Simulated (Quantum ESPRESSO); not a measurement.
# Magnetic starts on NiO2 monolayer

Aim: find out whether NiO2 monolayer keeps magnetic moments.

Program: Quantum ESPRESSO 7.5. Level of theory: PBE with U = 4.8 eV on Ni d, ortho-atomic projectors; plane waves, U on orthogonalised atomic orbitals unless named otherwise, collinear spin, no spin–orbit coupling. Results are calculated unless marked as measured.

**1. The starting structure**

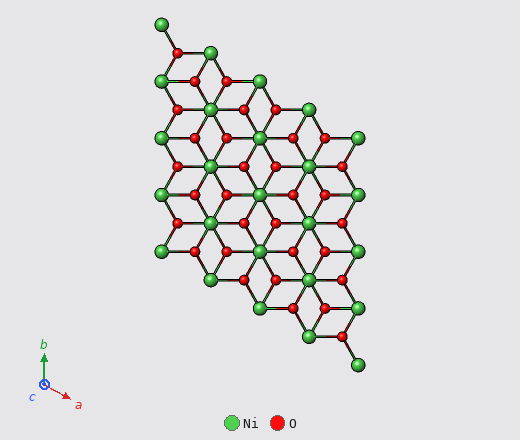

The cell as given, from above (nickel green, oxygen red). 4×4×1 cells are drawn. Some periodic images of atoms are drawn too.

The cell holds 3 atoms: 1 Ni and 2 O. Its edges and angles: a = 2.815 Å, b = 2.814 Å, c = 17.091 Å, α = 90.0°, β = 90.0°, γ = 120.0°. It derives from NiO2. one layer cut from the bulk crystal, unrelaxed, 15 A of vacuum. Vacuum lies along c.

**2. Which atoms carry moments**

One run in the crystal's own cell, under PBE with U = 4.8 eV on Ni d, ortho-atomic projectors, Quantum ESPRESSO with GBRV potentials, shows which elements keep a moment. Transition or f elements with 0.3 μB or more enter the spin model; moments induced on other atoms do not.

pw.in

```
&control
  calculation = 'scf'
  prefix = 'pw'
  outdir = './tmp/'
  pseudo_dir = './pseudo/'
  verbosity = 'low'
/
&system
  ibrav = 0
  nat = 3
  ntyp = 2
  ecutwfc = 45
  ecutrho = 360
  nbnd = 25
  occupations = 'smearing'
  smearing = 'fd'
  degauss = 0.00367493
  nspin = 2
  starting_magnetization(1) = 0.1111
/
&electrons
  conv_thr = 7.5e-09
  electron_maxstep = 120
  mixing_beta = 0.3
  mixing_mode = 'plain'
/
ATOMIC_SPECIES
  Ni 58.6934 Ni.upf
  O 15.9990 O.upf
CELL_PARAMETERS angstrom
  2.81463536 -0.00000021 0.00000000
  -1.40678236 2.43723679 0.00000000
  0.00000000 0.00000000 17.09069100
ATOMIC_POSITIONS crystal
  Ni 0.00000000 0.00000000 0.50000000
  O 0.67631200 0.33815600 0.56116500
  O 0.32368800 0.66184400 0.43883500
K_POINTS automatic
  10 10 1 0 0 0
HUBBARD {ortho-atomic}
U Ni-3d 4.8
```

Command:

```
> OMP_NUM_THREADS=1 mpirun -n 4 pw.x -nk 4 -in pw.in > pw.out
```

Log:

```text
Program PWSCF v.7.5 starts
[...]
unit-cell volume          =     791.1814 (a.u.)^3
     number of atoms/cell      =            3
[...]
number of electrons       =        30.00
     number of Kohn-Sham states=           25
     kinetic-energy cutoff     =      45.0000  Ry
     charge density cutoff     =     360.0000  Ry
     scf convergence threshold =      7.5E-09
[...]
Exchange-correlation= SLA  PW   PBE  PBE
[...]
Hubbard projectors: ortho-atomic
     Hubbard parameters of DFT+U (Dudarev formulation) in eV:
[...]
atomic species   magnetization
[...]
2 Sym. Ops., with inversion, found
[...]
number of k points=    52  Fermi-Dirac smearing, width (Ry)=  0.0037
[...]
Number of occupied Hubbard levels =    8.0000
     Atomic wfc used for Hubbard projectors are orthogonalized
[...]
iteration #  1     ecut=    45.00 Ry     beta= 0.30
[...]
Number of occupied Hubbard levels =    2.4029
     total energy              =    -387.27586205 Ry
     estimated scf accuracy    <      52.29733642 Ry
     total magnetization       =     1.92 Bohr mag/cell
     absolute magnetization    =     1.93 Bohr mag/cell
     iteration #  2     ecut=    45.00 Ry     beta= 0.30
[...]
total energy              =    -406.70088248 Ry
     estimated scf accuracy    <      28.58729663 Ry
     total magnetization       =     0.11 Bohr mag/cell
     absolute magnetization    =     0.12 Bohr mag/cell
     iteration #  3     ecut=    45.00 Ry     beta= 0.30
[...]
total energy              =    -407.18359062 Ry
     estimated scf accuracy    <       5.37061904 Ry
     total magnetization       =     0.10 Bohr mag/cell
     absolute magnetization    =     0.31 Bohr mag/cell
[...]
total energy              =    -407.54411063 Ry
[...]
iteration # 21     ecut=    45.00 Ry     beta= 0.30
[...]
total energy              =    -407.54411085 Ry
     estimated scf accuracy    <       0.00000004 Ry
     total magnetization       =     0.00 Bohr mag/cell
     absolute magnetization    =     0.00 Bohr mag/cell
     iteration # 22     ecut=    45.00 Ry     beta= 0.30
[...]
Magnetic moment per site  (integrated on atomic sphere of radius R)
     atom   1 (R=0.282)  charge= 15.2056  magn=  0.0005
     atom   2 (R=0.282)  charge=  5.1485  magn= -0.0002
     atom   3 (R=0.282)  charge=  5.1485  magn= -0.0002
     End of self-consistent calculation
     =================== HUBBARD OCCUPATIONS ===================
     ------------------------ ATOM    1 ------------------------
     Tr[ns(  1)] (up, down, total) =   4.08580  4.08529  8.17109
     Atomic magnetic moment for atom   1 =   0.00051
     SPIN  1
     eigenvalues:
       0.552  0.557  0.992  0.992  0.992
     eigenvectors (columns):
       0.000 -0.005 -0.483  0.000 -0.876
       0.404 -0.689 -0.458 -0.294  0.257
[...]
occupation matrix ns (before diag.):
[...]
SPIN  2
     eigenvalues:
[...]
eigenvectors (columns):
[...]
occupation matrix ns (before diag.):
[...]
0.001  0.000  0.210  0.838 -0.003
       0.001  0.210  0.000 -0.003  0.834
     Number of occupied Hubbard levels =    8.1711
     Number of k-points >= 100: set verbosity='high' to print the bands.
     the Fermi energy is    -3.9920 ev
!    total energy              =    -407.54411100 Ry
     estimated scf accuracy    <          3.8E-09 Ry
     smearing contrib. (-TS)   =      -0.00000000 Ry
     internal energy E=F+TS    =    -407.54411100 Ry
     The total energy is F=E-TS. E is the sum of the following terms:
     one-electron contribution =   -2006.50992479 Ry
     hartree contribution      =    1003.84281161 Ry
     xc contribution           =     -49.72048712 Ry
     ewald contribution        =     644.66096020 Ry
     Hubbard energy            =       0.18252911 Ry
     total magnetization       =     0.00 Bohr mag/cell
     absolute magnetization    =     0.00 Bohr mag/cell
     convergence has been achieved in  22 iterations
=------------------------------------------------------------------------------=
   JOB DONE.
=------------------------------------------------------------------------------=
```

Elapsed: 93 s, on 4 MPI ranks of Arm Neoverse V2, shared host; peak memory 0.89 GiB.

No atom keeps a moment above 0.05 μB.

The run ends non-magnetic; no element reaches 0.3 μB.

**3. Parallel start**

The parallel start is run again with a narrower occupation width, which is kinder to small moments.

Edit pw.in of step 2 so:

```diff
@@ -16,3 +16,3 @@
   smearing = 'fd'
-  degauss = 0.00367493
+  degauss = 0.00293995
   nspin = 2
```

Log:

```text
[banner, memory and clock lines left out]
Program PWSCF v.7.5 starts
[...]
unit-cell volume          =     791.1814 (a.u.)^3
     number of atoms/cell      =            3
[...]
number of electrons       =        30.00
     number of Kohn-Sham states=           25
     kinetic-energy cutoff     =      45.0000  Ry
     charge density cutoff     =     360.0000  Ry
     scf convergence threshold =      7.5E-09
[...]
Exchange-correlation= SLA  PW   PBE  PBE
[...]
Hubbard projectors: ortho-atomic
     Hubbard parameters of DFT+U (Dudarev formulation) in eV:
[...]
atomic species   magnetization
[...]
2 Sym. Ops., with inversion, found
[...]
number of k points=    52  Fermi-Dirac smearing, width (Ry)=  0.0029
[...]
Number of occupied Hubbard levels =    8.0000
     Atomic wfc used for Hubbard projectors are orthogonalized
[...]
iteration #  1     ecut=    45.00 Ry     beta= 0.30
[...]
Number of occupied Hubbard levels =    2.4089
     total energy              =    -387.33152099 Ry
     estimated scf accuracy    <      52.18103063 Ry
     total magnetization       =     1.92 Bohr mag/cell
     absolute magnetization    =     1.94 Bohr mag/cell
     iteration #  2     ecut=    45.00 Ry     beta= 0.30
[...]
total energy              =    -406.69715186 Ry
     estimated scf accuracy    <      28.53980065 Ry
     total magnetization       =     0.11 Bohr mag/cell
     absolute magnetization    =     0.12 Bohr mag/cell
     iteration #  3     ecut=    45.00 Ry     beta= 0.30
[...]
total energy              =    -407.18480421 Ry
     estimated scf accuracy    <       5.34777194 Ry
     total magnetization       =     0.09 Bohr mag/cell
     absolute magnetization    =     0.32 Bohr mag/cell
[...]
total energy              =    -407.54411081 Ry
[...]
iteration # 21     ecut=    45.00 Ry     beta= 0.30
[...]
total energy              =    -407.54411091 Ry
     estimated scf accuracy    <       0.00000004 Ry
     total magnetization       =     0.00 Bohr mag/cell
     absolute magnetization    =     0.00 Bohr mag/cell
     iteration # 22     ecut=    45.00 Ry     beta= 0.30
[...]
Magnetic moment per site  (integrated on atomic sphere of radius R)
     atom   1 (R=0.282)  charge= 15.2056  magn=  0.0004
     atom   2 (R=0.282)  charge=  5.1485  magn= -0.0002
     atom   3 (R=0.282)  charge=  5.1485  magn= -0.0002
     End of self-consistent calculation
     =================== HUBBARD OCCUPATIONS ===================
     ------------------------ ATOM    1 ------------------------
     Tr[ns(  1)] (up, down, total) =   4.08577  4.08532  8.17109
     Atomic magnetic moment for atom   1 =   0.00046
     SPIN  1
     eigenvalues:
       0.552  0.557  0.992  0.992  0.992
     eigenvectors (columns):
       0.000 -0.005 -0.483  0.000 -0.876
       0.404 -0.689 -0.458 -0.294  0.257
[...]
occupation matrix ns (before diag.):
[...]
SPIN  2
     eigenvalues:
[...]
eigenvectors (columns):
[...]
occupation matrix ns (before diag.):
[...]
0.001  0.000  0.210  0.838 -0.003
       0.001  0.210  0.000 -0.003  0.834
     Number of occupied Hubbard levels =    8.1711
     Number of k-points >= 100: set verbosity='high' to print the bands.
     the Fermi energy is    -3.9704 ev
!    total energy              =    -407.54411100 Ry
     estimated scf accuracy    <          3.1E-09 Ry
     smearing contrib. (-TS)   =      -0.00000000 Ry
     internal energy E=F+TS    =    -407.54411100 Ry
     The total energy is F=E-TS. E is the sum of the following terms:
     one-electron contribution =   -2006.51001141 Ry
     hartree contribution      =    1003.84290910 Ry
     xc contribution           =     -49.72049790 Ry
     ewald contribution        =     644.66096020 Ry
     Hubbard energy            =       0.18252901 Ry
     total magnetization       =     0.00 Bohr mag/cell
     absolute magnetization    =     0.00 Bohr mag/cell
     convergence has been achieved in  22 iterations
```

It took 95 s on 4 MPI ranks; peak memory 1.1 GiB.

No atom keeps a moment above 0.05 μB.

The run ends non-magnetic.

**4. Summary of results**

```json
{"start “parallel +”": "non-magnetic"}
```

NiO2 monolayer keeps no moment at this level from any start that finished.

[Logs and program files are shortened in this print: banners, set-up blocks, solver, clock and traceback lines can be left out without a mark of their own.]

[Logs are printed without paths, hosts, clocks, repeated set-up lines and the standing remarks that a program may print on its own settings, such as how far it seeks lower states.]

[Hosts, paths, dates, database ids (printed as entryN), source tags and the programs' standing remarks are cut or masked in the printed files.]

[Where a cell is said to come from a database of computed structures, the database is the Materials Project.]
